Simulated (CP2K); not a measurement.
Consider 2-vinylpyrimidine at its PBE geometry (Å).

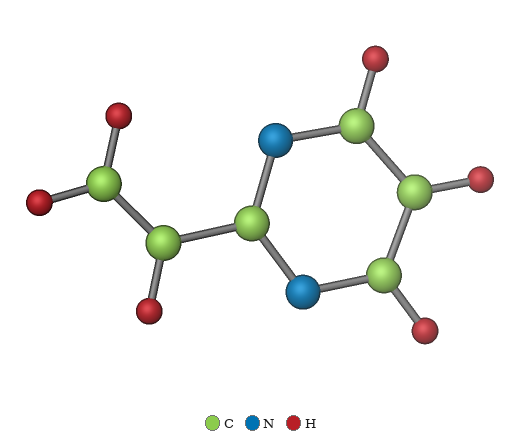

The molecule (carbon green, nitrogen blue, hydrogen red).

```xyz
14

C    -2.7269    0.6240    0.0109
C    -1.8474   -0.3565   -0.2408
C    -0.3899   -0.2253   -0.1002
N     0.1255    0.9695    0.2776
C     1.4551    1.0360    0.3909
C     2.2883   -0.0574    0.1390
C     1.6581   -1.2405   -0.2440
N     0.3264   -1.3432   -0.3683
H    -2.3859    1.6053    0.3401
H    -3.7974    0.4612   -0.1067
H    -2.1769   -1.3430   -0.5695
H     1.8672    2.0021    0.6955
H     3.3701    0.0115    0.2374
H     2.2338   -2.1438   -0.4619
```

Method: CP2K XAS_TDP, all-electron GAPW, PBEh(45%), aug-cc-pVDZ, TDA, no relativity.

Q: Where do the C K-edge lines lie, and how strong are they?

Leading lines: C1 280.26 eV, C2 280.76 eV, C3 282.12 eV, C5 281.55 eV and C6 281.33 eV. The leading line of an atom is its first one with 35 % of the strongest within 2.5 eV of its lowest line over the strength cut. 

The first six lines of each atom with a strength over 0.0015:

```tsv
atom	energy (eV)	states	strength, one atom
C1 (bonded to C and 2 H)	280.26	1	0.0502
	284.37	1	0.0074
	284.99	1	0.0130
	285.09	1	0.0034
	285.80	1	0.0030
	285.88	1	0.0055
C2 (bonded to 2 C and H)	280.76	1	0.0370
	283.91	1	0.0189
	284.53	1	0.0104
	285.24	1	0.0023
	286.01	1	0.0016
	286.37	1	0.0027
C3 (bonded to C and 2 N)	282.12	1	0.0553
	286.48	1	0.0108
	289.02	1	0.0034
	289.03	1	0.0045
	289.38	1	0.0038
	289.47	1	0.0020
C5 (bonded to C, N and H)	281.55	1	0.0590
	285.57	1	0.0123
	286.65	1	0.0030
	286.99	1	0.0050
	287.40	1	0.0030
	288.20	1	0.0022
C6 (bonded to 2 C and H)	281.33	1	0.0464
	284.37	1	0.0121
	285.65	1	0.0098
	285.73	1	0.0036
	286.33	1	0.0016
	287.02	1	0.0052
```

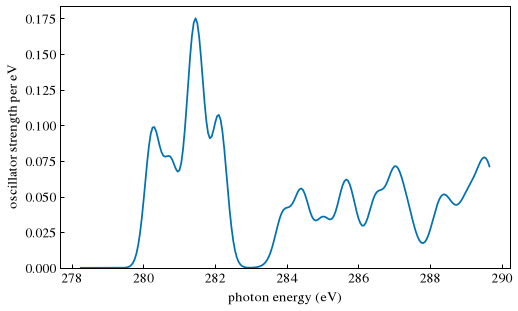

All atoms added, broadened by 0.5 eV.

Lines are vertical, at one geometry, with no vibrational structure. Without a correction of the core level, line positions, and the gaps between valence and Rydberg lines, follow the share of exact exchange. At this level such K lines come out 3 to 6 eV under measured ones. Atoms with the same bonds but other surroundings in this conformer are left out. These values hold no scalar relativity, about 0.1 eV for C 1s. Rydberg lines, and the discretised continuum above threshold, depend on the basis and the box.

Cost of the run (CP2K, core-level spectrum, PBEh(45%), all-electron, C6H6N2, 14 atoms, basis aug-cc-pVDZ): 2.5 min of wall time on 2 threads of Arm Neoverse V2, shared host.

[Banner, clock and machine lines of the logs are left out without a mark of their own.]

[Logs are printed without paths, hosts, clocks, repeated set-up lines and the standing remarks that a program may print on its own settings, such as how far it seeks lower states.]

[Hosts, paths, dates, database ids (printed as entryN), source tags and the programs' standing remarks are cut or masked in the printed files.]
